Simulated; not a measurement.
# Electron bands of BiCl₃ monolayer

BiCl₃ monolayer; a = 6.955 Å in the plane. The bands below were taken from a PBE calculation by the program (a plane-wave cutoff of 420 eV and 12 × 12 × 1 k-points). Zero is the top of the valence band.

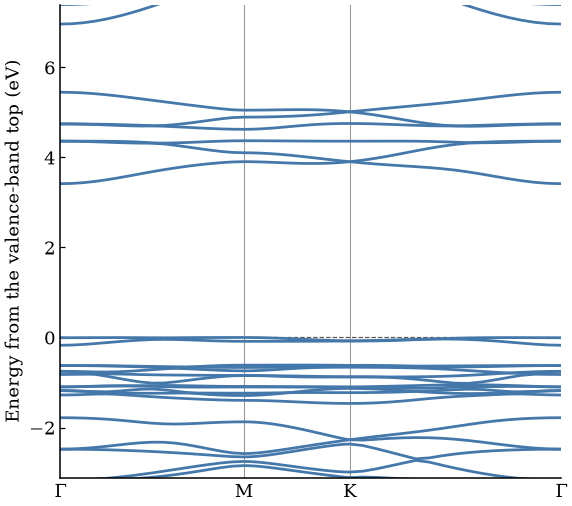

## Read from the plot

1. Where on the path does the valence band peak?
2. Where is the bottom of the conduction band?
3. Is the gap on this path direct, and how large is it?

## Answers

1. At M. Another maximum, between Γ and K (about 25 % of the way from Γ), lies only 3 meV lower.
2. At Γ.
3. It is indirect, but only by 6 meV: 3.42 eV.

Gaps from PBE tend to fall short of measured ones, often by a third or more. Spin–orbit coupling is left out.

The run (SCF, bands and DOS, PBE-D4, BiCl3, 8 atoms, k-mesh 12×12×1, cutoff 420 eV) took 57 s on 4 threads of Arm Neoverse V1, shared host.
